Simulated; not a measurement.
# GeCl₂: infrared and Raman lines

GeCl₂ in the orthorhombic space group Pmmn, a = 4.337 Å, b = 6.638 Å and c = 5.658 Å. The modes were computed with PBEsol by linear response (a plane-wave cutoff of 420 eV and 6 × 4 × 4 k-points), at the computed lattice constants. Each line is drawn with a width of 10 cm⁻¹, chosen for the plot; the lines are those of transverse modes, and the longitudinal ones of polar modes lie higher.

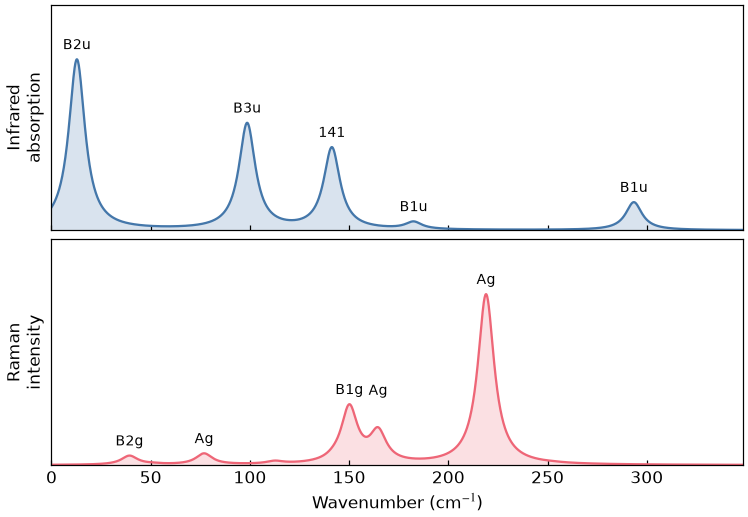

Of the 18 modes at the zone centre three are acoustic. The other 15 lie at 15 frequencies. In the infrared spectrum the B2u mode at 12.8 cm⁻¹ is the strongest. In the Raman spectrum the Ag mode at 219.0 cm⁻¹ stands out. No mode appears in both spectra, as must be in a crystal with inversion symmetry. The mode at 63 cm⁻¹ has next to no strength in either spectrum.

This is a hypothetical crystal: its structure was drawn up for calculations, not measured. Its layers are held together partly by dispersion forces, which PBEsol leaves out, so spacings and soft modes between them are uncertain.

Run time: 5.1 min on 4 threads of Arm Neoverse V2, shared host (DFPT phonons and Raman tensors, PBEsol, GeCl2, 6 atoms, k-mesh 6×4×4, cutoff 420 eV).
